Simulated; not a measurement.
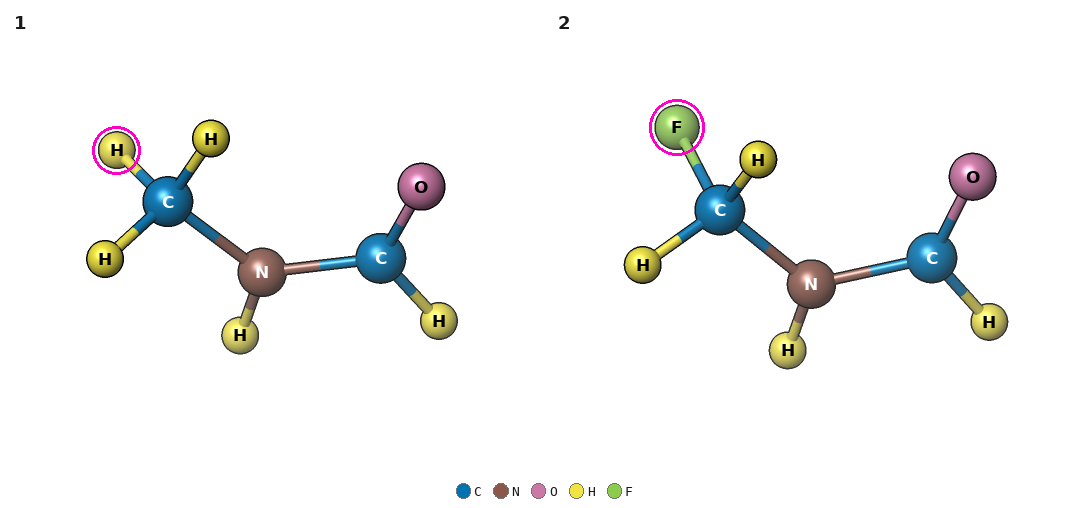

2 molecules with one skeleton, seen from the same side and at one scale; the atom that differs is circled. Each species is neutral and a spin singlet. Computed geometries: PBE0-D4/def2-TZVP optimisations, one conformation each. Properties computed with an electronic-structure code.

One atom differs, called X below: H in panel 1, F in panel 2. Their formulas are C2H5NO (`CNC=O`), C2H4FNO (`O=CNCF`).

### In which is the HOMO–LUMO gap larger (B3LYP-D4/def2-TZVPP)?

In panel 1 (X = H).

### In which is the HOMO energy (Kohn–Sham orbital) higher (B3LYP-D4/def2-TZVPP)?

In panel 1 (X = H).

Give the values. With PBE0-D4/def2-TZVP: length of X–C (Å), mean angle X–C–H (°). With B3LYP-D4/def2-TZVPP: dipole moment (D), HOMO energy (Kohn–Sham orbital) (eV), HOMO–LUMO gap (eV).

| quantity | 1 (H) | 2 (F) | 2 − 1 |
| --- | --- | --- | --- |
| length of X–C (Å) | 1.093 | 1.384 | +0.291 |
| mean angle X–C–H (°) | 108.9 | 107.6 | −1.3 |
| dipole moment (D) | 3.94 | 3.80 | −0.14 |
| HOMO energy (Kohn–Sham orbital) (eV) | −7.23 | −7.72 | −0.49 |
| HOMO–LUMO gap (eV) | 7.66 | 7.41 | −0.25 |

Wall-clock times with 9 atoms in the input: B3LYP-D4/def2-TZVPP single point (2 runs), 3.2 to 3.5 s each; PBE0-D4/def2-TZVP relaxation (2 runs), 16 to 81 s each. They ran on 2 threads of AMD EPYC 7B13 or Arm Neoverse V1. The times give a sense of scale, and aren't a controlled comparison. The hosts were shared, and the program was a development build.
